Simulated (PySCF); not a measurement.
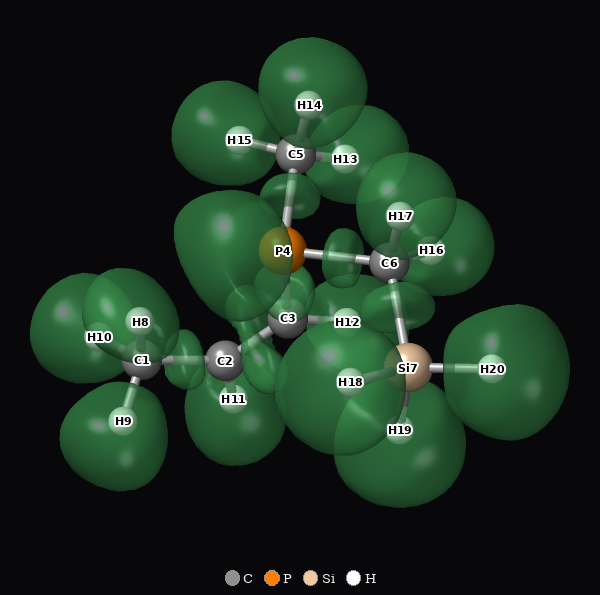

The picture shows: C₅H₁₃PSi (SMILES C/C=C\P(C)C[SiH3]). Isosurface of the ELF at 0.8 (green), seen at a tilt. Only the valence region is drawn (cores and ρ < 0.01 e/Å³ removed).

Geometry: GFN2-xTB.

Level of theory: PBE0/pcSseg-1, SCF density, gas phase, non-relativistic in PySCF 2.14.0.

Input file:

```
{"job": {"kind": "nmr", "xc": "PBE0", "basis": "pcSseg-1"}, "charge": 0, "multiplicity": 1}
C     -2.373723    -1.629315     0.147134
C     -1.630546    -0.963403    -0.957411
C     -0.636798    -0.101270    -0.796137
P      0.009864     0.434552     0.823119
C     -0.607714     2.185435     0.725632
C      1.758840     0.750189     0.298525
Si     2.687179    -0.867010    -0.076163
H     -1.955112    -1.341383     1.109464
H     -2.321420    -2.712473     0.038841
H     -3.426033    -1.345546     0.116311
H     -1.960280    -1.221179    -1.958735
H     -0.152084     0.341144    -1.661555
H     -0.388466     2.624980    -0.247377
H     -0.131294     2.773436     1.508466
H     -1.683912     2.191431     0.890984
H      1.765744     1.422507    -0.563043
H      2.247568     1.269907     1.126149
H      2.616692    -1.748885     1.087152
H      2.094209    -1.528351    -1.241049
H      4.082138    -0.524090    -0.373344
```

Run with:

```sh
OMP_NUM_THREADS=1 python probes_run.py task.json out
```

Q: What do the ELF domains correspond to?

A: The ELF exceeds this value in two regions between bonded C–C atoms (shared pairs), three regions between bonded C–P atoms (shared pairs), one region between bonded C–Si atoms (shared pairs), 13 regions around hydrogen nuclei and one lobe on P, pointing away from the bonds (lone pairs).

Values along some short contacts:
C–C (1.33 Å): the ELF peaks at about 0.90 between the atoms (a short, multiple covalent bond). C–P (1.82 Å): the ELF peaks at about 0.95 between the atoms: localised, covalent bonding.

Cost: the PBE0/pcSseg-1 NMR shielding run behind this (20 atoms in its input) took 2.1 min on one thread (processor not recorded).
